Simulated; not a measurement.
# How settings change the result for liquid aqueous KCl at 333 K (171 atoms), part 2 of 3

Aim: see how far forces, energy, pressure and gap of liquid aqueous KCl at 333 K (171 atoms) move when the settings change, and what each change costs. A setting counts as converged where the r.m.s. difference of forces stays under 1 % of the r.m.s. force.

Kohn-Sham DFT, PBE, PAW (set soft_2), plane waves.

The cell: 53 O, 106 H, 6 K and 6 Cl. The network of contacts between molecules at the start is that of the classical potential that made the cell. The functional has no dispersion term. Only the Γ point is sampled in the main run, in a cell whose shortest periodic width is 12 Å.

So far. Step 3 (JTH PAW set (1380 eV)): Forces differ from the reference by 26 meV/Å r.m.s., 4.9 % of their size; the pressure by +0.13 GPa and the gap by -0.014 eV. It took 3.3 min and 12 cycles; the reference's time can't be set against it, since the two runs asked for unlike analyses. Step 4 (K-mesh 2×2×2): Forces differ from the reference by 0.70 meV/Å r.m.s., 0.13 % of their size, well within a tolerance of 1 %; the energy by -0.100 meV/atom.

## 5. Functional RPBE

This functional strengthens the gradient correction of exchange, which tends to weaken binding against PBE.

This step: Kohn-Sham DFT, RPBE, PAW (set soft_2), plane waves.

Contents of input.yaml:

```yaml
crystal:
  lattice:
    - [12.48006, 0.0, 0.0]
    - [0.0, 12.48006, 0.0]
    - [0.0, 0.0, 12.48006]
  atoms:
    [... the 171 atom lines of step 2 ...]
kpoints:
  mp_grid: { grid: [1, 1, 1] }
hamiltonian:
  xc: rpbe
scf:
  occupations: { method: fixed }
output:
  forces: true
  stress: true
  populations: true
  dos:
    method: { smearing: { sigma: 0.15 } }
    de: 0.1
    projected: { site_lists: { Cl: [Cl], H: [H], K: [K], O: [O] } }
  eigenvalues: true
```

Launch:

```sh
> dft run input.yaml --threads 8 --pin off --max-ram 15872MiB --backend cpu --events-out ev --progress --plain --runs-dir out
```

Numbers of over 12 decimals in the logs are rounded to 6 here.

Output:

```text
[...]
Crystal: 171 atoms, lattice volume = 1943.793 Å³
Basis set: ecut = 420 eV, 37993 PW (Γ), exchange–correlation on 180×180×180 points (8 copies of the dense FFT grid, shifted against one another)
Bands: 431, of which v1, the nominal top of the filled ones, is band 260 counted from 1 (259 counted from 0)
Symmetry: 1 space group operations
[...]
k-points: 1
[...]
SCF iter   1: F=—  HF=-47657.358580 eV  |F-HF|=—  |Δ(HF+E_count)|=         —  Δρ=4.38e-3  dr2=2.98e-1  ethr=1.77e-3  ⟨swp⟩=5.0  Hψ=1537  notcnv=0  defer=168
[...]
SCF iter   8: F=—  HF=-47657.167679 eV  |F-HF|=—  |Δ(HF+E_count)|=   2.36e-7  Δρ=3.11e-6  dr2=1.55e-7  ethr=1.95e-10  ⟨swp⟩=2.0  Hψ=512  notcnv=0  defer=169
SCF iter   9: F=-47657.167679 eV  HF=-47657.167679 eV  |F-HF|=1.46e-8  |Δ(HF+E_count)|=   1.46e-8  Δρ=1.22e-6  dr2=2.35e-8  ethr=1.92e-11  ⟨swp⟩=19.0  Hψ=3276  notcnv=0
SCF 1 converged in 9 iterations: F = -47657.167679 eV  dr2 = 2.35e-8
[...]
SCF converged after 9 iterations
Free energy (F): -47657.167679 eV
[...]
Internal energy: -47657.167679 eV  (E = F + TS)
E sigma→0 (E₀):  -47657.167679 eV
Fermi energy:    -1.175024 eV
[...]
Σ components = -47657.167679   (vs F -47657.167679, Δ=0.00e0)
--- Forces (eV/Å), atoms counted from 1 ---
  atom   1  O     -0.28574173     0.43829393    -0.45290414
  atom   2  H     -0.58043231     0.03271187    -0.59782024
  atom   3  H      0.51746442    -0.13400510     0.49310444
  atom   4  O      0.07449488    -0.60142052     0.48902185
[...]
atom 171  Cl     0.25286887     0.23007211     0.17392347
  max |Σ_I F_I| component: 3.91e-5 eV/Å
--- Stress (GPa, compression-positive) ---
       -0.558061      -0.111905      -0.075160
       -0.111905      -0.505229      -0.150395
       -0.075160      -0.150395      -0.095098
  P = ⅓ Tr σ = -0.3861 GPa (-3.861 kbar)
--- Band table (eV) ---
[...]
--- Löwdin populations: 171 sites ---
  site symbol       q [e]
     0      O      6.7292
     1      H      0.6551
     2      H      0.6378
[...]
170     Cl      7.6486
  spilling = 0.009677 (of n_electrons = 520.000000)
```

Run time: 19 s. Hardware: 8 threads of Arm Neoverse V1, shared host; peak memory 2.7 GiB.

Forces differ from the reference by 62 meV/Å r.m.s., 12 % of their size; the pressure by +1.2 GPa and the gap by +0.20 eV.

## 6. RPW86 exchange with PBE correlation+rVV10

The model changes to rPW86 exchange with PBE correlation+rVV10: the semilocal functional is swapped along with the treatment of dispersion, so the differences belong to both.

This step: Kohn-Sham DFT, rPW86 exchange with PBE correlation+rVV10, PAW (set soft_2), plane waves.

Edit input.yaml of step 5 so:

```diff
@@ -10,3 +10,4 @@
 hamiltonian:
-  xc: rpbe
+  xc: { exchange: rpw86, correlation: pbe }
+  dispersion: rvv10
 scf:
@@ -18,3 +19,3 @@
   dos:
-    method: { smearing: { sigma: 0.15 } }
+    method: { smearing: { sigma: 0.08 } }
     de: 0.1
```

Output:

```text
[...]
Crystal: 171 atoms, lattice volume = 1943.793 Å³
Basis set: ecut = 420 eV, 37993 PW (Γ), exchange–correlation on 192×192×192 points (8 copies of the dense FFT grid, shifted against one another)
Bands: 431, of which v1, the nominal top of the filled ones, is band 260 counted from 1 (259 counted from 0)
Symmetry: 1 space group operations
[...]
k-points: 1
[...]
rVV10 density: all electrons in the spheres
[...]
SCF iter   1: F=—  HF=-47955.878204 eV  |F-HF|=—  |Δ(HF+E_count)|=         —  Δρ=5.77e-3  dr2=3.36e-1  ethr=1.77e-3  ⟨swp⟩=5.0  Hψ=1531  notcnv=0  defer=169
[...]
SCF iter   8: F=—  HF=-47955.797525 eV  |F-HF|=—  |Δ(HF+E_count)|=   1.42e-6  Δρ=5.06e-6  dr2=4.18e-7  ethr=3.20e-10  ⟨swp⟩=2.0  Hψ=520  notcnv=0  defer=165
SCF iter   9: F=-47955.797525 eV  HF=-47955.797525 eV  |F-HF|=2.85e-8  |Δ(HF+E_count)|=   1.12e-7  Δρ=1.44e-6  dr2=4.15e-8  ethr=1.92e-11  ⟨swp⟩=18.0  Hψ=3418  notcnv=0
SCF 1 converged in 9 iterations: F = -47955.797525 eV  dr2 = 4.15e-8
[...]
SCF converged after 9 iterations
Free energy (F): -47955.797525 eV
[...]
Internal energy: -47955.797525 eV  (E = F + TS)
E sigma→0 (E₀):  -47955.797525 eV
Fermi energy:    -1.428879 eV
[...]
Σ components = -47955.797525   (vs F -47955.797525, Δ=0.00e0)
--- Forces (eV/Å), atoms counted from 1 ---
  atom   1  O     -0.17368392     0.50618653    -0.47010073
  atom   2  H     -0.53440045     0.01334623    -0.54244731
  atom   3  H      0.40690021    -0.11167234     0.43215609
  atom   4  O      0.16081915    -0.49787062     0.56009104
[...]
atom 171  Cl     0.23611862     0.18521296     0.14399566
  max |Σ_I F_I| component: 8.41e-5 eV/Å
--- Stress (GPa, compression-positive) ---
       -2.266770      -0.082592      -0.080198
       -0.082592      -2.275437      -0.187153
       -0.080198      -0.187153      -1.829960
  P = ⅓ Tr σ = -2.1241 GPa (-21.241 kbar)
--- Band table (eV) ---
[...]
--- Löwdin populations: 171 sites ---
  site symbol       q [e]
     0      O      6.7244
     1      H      0.6565
     2      H      0.6403
[...]
170     Cl      7.6186
  spilling = 0.009589 (of n_electrons = 520.000000)
```

Run time: 27 s. Hardware: 8 threads; peak memory 3.2 GiB; 3.4 min of CPU time.

Keys that differ from the reference: hamiltonian.dispersion = "rvv10", hamiltonian.xc removed, hamiltonian.xc.correlation = "pbe" and hamiltonian.xc.exchange = "rpw86".

Forces differ from the reference by 55 meV/Å r.m.s., 10 % of their size; the pressure by -0.58 GPa and the gap by -0.30 eV.

## 7. Cutoff 600 eV

The basis is enlarged, to see how much basis error the reference still holds. It goes from 420 to 600 eV.

This step: Kohn-Sham DFT, PBE, PAW (set soft_2), plane waves.

input.yaml, the sections that differ from step 6:

```yaml
hamiltonian:
  xc: pbe
output:
  forces: true
  stress: true
  populations: intrinsic
  dos:
    method: { smearing: { sigma: 0.15 } }
    de: 0.1
    projected: { site_lists: { Cl: [Cl], H: [H], K: [K], O: [O] } }
  eigenvalues: true
basis:
  ecutwfc: "600 eV"
# crystal, kpoints, scf: as in step 6
```

Output:

```text
[...]
Crystal: 171 atoms, lattice volume = 1943.793 Å³
Basis set: ecut = 600 eV, 64973 PW (Γ), exchange–correlation on 200×200×200 points (8 copies of the dense FFT grid, shifted against one another)
Bands: 431, of which v1, the nominal top of the filled ones, is band 260 counted from 1 (259 counted from 0)
Symmetry: 1 space group operations
[...]
k-points: 1
[...]
SCF iter   1: F=—  HF=-47503.481480 eV  |F-HF|=—  |Δ(HF+E_count)|=         —  Δρ=2.80e-3  dr2=1.60e-1  ethr=1.77e-3  ⟨swp⟩=5.0  Hψ=1537  notcnv=0  defer=168
[...]
SCF iter   8: F=—  HF=-47503.374847 eV  |F-HF|=—  |Δ(HF+E_count)|=   5.98e-7  Δρ=3.42e-6  dr2=1.95e-7  ethr=1.55e-10  ⟨swp⟩=2.0  Hψ=516  notcnv=0  defer=168
SCF iter   9: F=-47503.374847 eV  HF=-47503.374847 eV  |F-HF|=1.37e-9  |Δ(HF+E_count)|=   4.55e-9  Δρ=9.80e-7  dr2=1.66e-8  ethr=1.92e-11  ⟨swp⟩=19.0  Hψ=3260  notcnv=0
SCF 1 converged in 9 iterations: F = -47503.374847 eV  dr2 = 1.66e-8
[...]
SCF converged after 9 iterations
Free energy (F): -47503.374847 eV
[...]
Internal energy: -47503.374847 eV  (E = F + TS)
E sigma→0 (E₀):  -47503.374847 eV
Fermi energy:    -1.286004 eV
[...]
Σ components = -47503.374847   (vs F -47503.374847, Δ=0.00e0)
--- Forces (eV/Å), atoms counted from 1 ---
  atom   1  O     -0.20956102     0.43634747    -0.48602304
  atom   2  H     -0.53203580     0.01589112    -0.54473885
  atom   3  H      0.44321099    -0.14093129     0.46130301
  atom   4  O      0.10328610    -0.54232074     0.53261725
[...]
atom 171  Cl     0.23158999     0.20321134     0.18133872
  max |Σ_I F_I| component: 1.58e-5 eV/Å
--- Stress (GPa, compression-positive) ---
       -1.787924      -0.128553      -0.093205
       -0.128553      -1.656547      -0.169649
       -0.093205      -0.169649      -1.335226
  P = ⅓ Tr σ = -1.5932 GPa (-15.932 kbar)
--- Band table (eV) ---
[...]
--- intrinsic populations: 171 sites ---
  site symbol       q [e]
     0      O      6.8057
     1      H      0.6638
     2      H      0.6465
[...]
170     Cl      7.6670
  spilling = -0.000000 (of n_electrons = 520.000000)
```

The job ended after 29 s (8 threads; peak memory 4.1 GiB).

Forces differ from the reference by 8.3 meV/Å r.m.s., 1.6 % of their size, over a tolerance of 1 %; the energy by -4.4 meV/atom and the pressure by -0.048 GPa. This is the tighter run, so the reference isn't converged in this setting (nor is this run shown to be).

## 8. Support functions low

With localised support functions most steps grow linearly with size, though the diagonalisation grows faster unless the density matrix is cut; this run measures error and cost at this size.

This step: Kohn-Sham DFT, PBE, PAW (set soft_2), localised support functions (low).

input.yaml, the sections that differ from step 7:

```yaml
scf:
  occupations: { method: fixed }
  eigensolver: { kind: { support_functions: { accuracy: low } } }
  max_iter: 150
output:
  forces: true
  stress: true
  populations: true
  dos:
    method: { smearing: { sigma: 0.08 } }
    de: 0.1
    projected: { site_lists: { Cl: [Cl], H: [H], K: [K], O: [O] } }
  eigenvalues: true
# crystal, kpoints, hamiltonian: as in step 7
# basis: removed
```

Output:

```text
Warning: scf.eigensolver.kind.support_functions: disabling space-group detection — the functions' gradient is summed over unrotated k-points, so no spatial operation reduces the k-mesh or symmetrises the density; time reversal is kept, so that k and −k are solved as one point where they differ and the mesh holds both, and exact exchange and, on two spinor components, a DFT+U term hold to it where the run has them: [...]
settings of this run that can trade accuracy for cost: scf.eigensolver.kind.support_functions; scf.eigensolver.kind.support_functions.accuracy: low [...]
[...]
Crystal: 171 atoms, lattice volume = 1943.793 Å³
Basis set: ecut = 420 eV, 37993 PW (Γ), exchange–correlation on 180×180×180 points (8 copies of the dense FFT grid, shifted against one another)
Bands: 312, of which v1, the nominal top of the filled ones, is band 260 counted from 1 (259 counted from 0)
Symmetry: 1 space group operations
k-points: 1
[...]
SCF iter   1: F=—  HF=-47503.867405 eV  |F-HF|=—  |Δ(HF+E_count)|=         —  Δρ=8.49e-2  dr2=1.32e2  ethr=1.00e-1
[...]
SCF iter  10: F=—  HF=-47503.524129 eV  |F-HF|=—  |Δ(HF+E_count)|=   5.11e-3  Δρ=7.13e-5  dr2=1.14e-4  ethr=8.48e-8  κ⁻¹=1.0e-5(r=7)
SCF iter  11: F=-47503.527833 eV  HF=-47503.527831 eV  |F-HF|=2.49e-6  |Δ(HF+E_count)|=   3.70e-3  Δρ=2.11e-5  dr2=1.78e-5  ethr=2.19e-8
SCF 1 converged in 11 iterations: F = -47503.561020 eV  dr2 = 1.78e-5
[...]
output.dos: on the support functions the solved levels are converged up to 7.471 eV from the Fermi level, so that the curves end at 6.947 eV, below the run's highest bands: a larger scf.n_extra_bands or scf.max_iter (beside forces or a stress its default or more) can extend them
SCF converged after 11 iterations
Stability not checked: this state was not tested for a lower state beside it, because the mixer in use, unlike msr1, does not test its closes by its own steps (another_mixer; see scf.mixing.algorithm and scf.lower_state_search)
Free energy (F): -47503.561020 eV
[...]
Internal energy: -47503.561020 eV  (E = F + TS)
E sigma→0 (E₀):  -47503.561020 eV
Fermi energy:    -1.285594 eV
[...]
Σ components = -47503.561020   (vs F -47503.561020, Δ=0.00e0)
--- Forces (eV/Å), atoms counted from 1 ---
  atom   1  O     -0.21173643     0.43121326    -0.48300820
  atom   2  H     -0.53474673     0.02034272    -0.55021488
  atom   3  H      0.44911706    -0.13889065     0.46316985
  atom   4  O      0.09934567    -0.54564943     0.52768735
[...]
atom 171  Cl     0.23198216     0.20330761     0.18203423
  max |Σ_I F_I| component: 7.92e-3 eV/Å
--- Stress (GPa, compression-positive) ---
       -1.808603      -0.130600      -0.093906
       -0.130599      -1.672336      -0.168786
       -0.093905      -0.168786      -1.353631
  P = ⅓ Tr σ = -1.6115 GPa (-16.115 kbar)
--- Band table (eV) ---
[...]
--- Löwdin populations: 171 sites ---
  site symbol       q [e]
     0      O      6.7291
     1      H      0.6555
     2      H      0.6384
[...]
170     Cl      7.6348
  spilling = 0.009574 (of n_electrons = 520.000000)
[...]
```

The job ended after 82 s (8 threads; peak memory 3.5 GiB; 11 min of CPU time).

The program notes that the band table was not solved further than the SCF left it and it switched symmetry off.

Keys that differ from the reference: support_functions.accuracy = "low" and scf.max_iter = 150.

Forces differ from the reference by 12 meV/Å r.m.s., 2.3 % of their size, over a tolerance of 1 %; the energy by -5.4 meV/atom and the pressure by -0.066 GPa. It took 82 s and 11 cycles; the reference's time can't be set against it, since the two runs asked for unlike analyses.

## 9. With scf.n_extra_bands = 16

Changed here: scf.n_extra_bands = 16.

This step: Kohn-Sham DFT, PBE, PAW (set soft_2), plane waves.

input.yaml, the sections that differ from step 8:

```yaml
scf:
  occupations: { method: fixed }
  n_extra_bands: 16
output:
  forces: true
  stress: true
  populations: intrinsic
  dos:
    method: { smearing: { sigma: 0.08 } }
    de: 0.1
    projected: { site_lists: { Cl: [Cl], H: [H], K: [K], O: [O] } }
  eigenvalues: true
# crystal, kpoints, hamiltonian: as in step 8
```

Output:

```text
[...]
Crystal: 171 atoms, lattice volume = 1943.793 Å³
Basis set: ecut = 420 eV, 37993 PW (Γ), exchange–correlation on 180×180×180 points (8 copies of the dense FFT grid, shifted against one another)
Bands: 276, of which v1, the nominal top of the filled ones, is band 260 counted from 1 (259 counted from 0)
Symmetry: 1 space group operations
[...]
k-points: 1
[...]
SCF iter   1: F=—  HF=-47502.715851 eV  |F-HF|=—  |Δ(HF+E_count)|=         —  Δρ=2.64e-3  dr2=1.57e-1  ethr=1.77e-3  ⟨swp⟩=6.0  Hψ=1081  notcnv=0  defer=14
[...]
SCF iter   8: F=—  HF=-47502.630173 eV  |F-HF|=—  |Δ(HF+E_count)|=   8.57e-7  Δρ=6.09e-6  dr2=7.11e-7  ethr=7.88e-10  ⟨swp⟩=2.0  Hψ=520  notcnv=0  defer=14
SCF iter   9: F=-47502.630173 eV  HF=-47502.630173 eV  |F-HF|=1.98e-8  |Δ(HF+E_count)|=   5.03e-8  Δρ=1.95e-6  dr2=8.28e-8  ethr=1.92e-11  ⟨swp⟩=13.0  Hψ=1874  notcnv=0
SCF 1 converged in 9 iterations: F = -47502.630173 eV  dr2 = 8.28e-8
[...]
SCF converged after 9 iterations
Free energy (F): -47502.630173 eV
[...]
Internal energy: -47502.630173 eV  (E = F + TS)
E sigma→0 (E₀):  -47502.630173 eV
Fermi energy:    -1.285546 eV
[...]
Σ components = -47502.630173   (vs F -47502.630173, Δ=0.00e0)
--- Forces (eV/Å), atoms counted from 1 ---
  atom   1  O     -0.20252242     0.44896281    -0.49118033
  atom   2  H     -0.52678267     0.00791359    -0.53395812
  atom   3  H      0.42935452    -0.14457269     0.45730756
  atom   4  O      0.11487079    -0.53455061     0.54526596
[...]
atom 171  Cl     0.23163012     0.20321272     0.18122788
  max |Σ_I F_I| component: 4.19e-5 eV/Å
--- Stress (GPa, compression-positive) ---
       -1.735560      -0.125799      -0.093135
       -0.125799      -1.614651      -0.170532
       -0.093135      -0.170532      -1.286283
  P = ⅓ Tr σ = -1.5455 GPa (-15.455 kbar)
--- Band table (eV) ---
[...]
--- intrinsic populations: 171 sites ---
  site symbol       q [e]
     0      O      6.8061
     1      H      0.6636
     2      H      0.6464
[...]
170     Cl      7.6669
  spilling = 0.000000 (of n_electrons = 520.000000)
```

It took 14 s on 8 threads; peak memory 2.1 GiB; 1.8 min of CPU time.

Forces differ from the reference by 0.019 meV/Å r.m.s., 0.0035 % of their size, well within a tolerance of 1 %.

## 10. What each setting buys

Differences are against the plane-wave reference (Kohn-Sham DFT, PBE, PAW (set soft_2), plane waves), whose r.m.s. force component is 0.527 eV/Å. Energies are set beside the reference only for runs with its functional, potentials and electron count. The program adds a Pulay correction for the finite basis to its stress, so pressure follows the cutoff otherwise than in a code without one. Times are for 8 threads of Arm Neoverse V1, shared host. The reference's time includes ELF and grids, which some other runs skip.

```
                                      run  Δ force, r.m.s. (meV/Å)  share of r.m.s. force (%)  Δ energy (meV/atom)  Δ pressure (GPa)  Δ gap (eV)  cycles     time  host memory (GiB)
                                reference                        -                          -                    -                 -           -       9     24 s                2.7
                    JTH PAW set (1380 eV)                     25.6                       4.85                    -             0.129     -0.0139      12  3.3 min                 15
                             k-mesh 2×2×2                    0.703                      0.133              -0.0995           -0.0037     -6.0e-4       9  3.6 min                 12
                          functional RPBE                     62.3                       11.8                    -              1.16       0.203       9     19 s                2.7
rPW86 exchange with PBE correlation+rVV10                     54.6                       10.4                    -            -0.579      -0.304       9     27 s                3.2
                            cutoff 600 eV                     8.32                       1.58                -4.35           -0.0478      6.0e-4       9     29 s                4.1
                    support functions low                     12.2                       2.31                -5.44           -0.0661     -2.0e-4      11     82 s                3.5
                   scf.n_extra_bands = 16                    0.019                     0.0035                    0                 0      1.0e-4       9     14 s                2.1
```

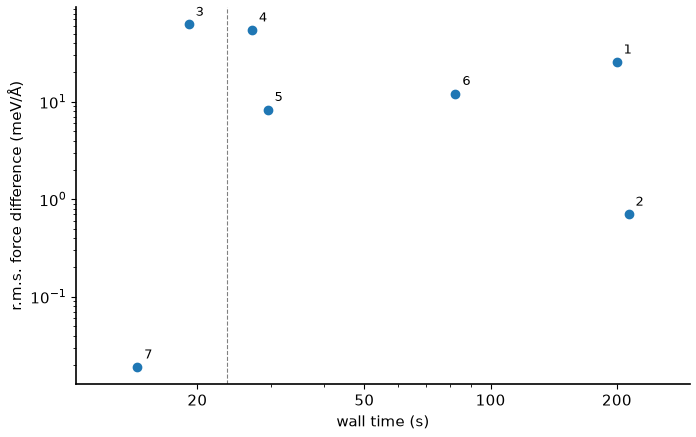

Force difference from the reference against wall time; the dashed line marks the reference's time. Points: 1 JTH PAW set (1380 eV); 2 k-mesh 2×2×2; 3 functional RPBE; 4 rPW86 exchange with PBE correlation+rVV10; 5 cutoff 600 eV; 6 support functions low; 7 scf.n_extra_bands = 16.

(Continued in part 3 of 3.)

[Logs are printed without paths, hosts, clocks, repeated set-up lines and the standing remarks that a program may print on its own settings, such as how far it seeks lower states.]

[Hosts, paths, dates, database ids (printed as entryN), source tags and the programs' standing remarks are cut or masked in the printed files.]
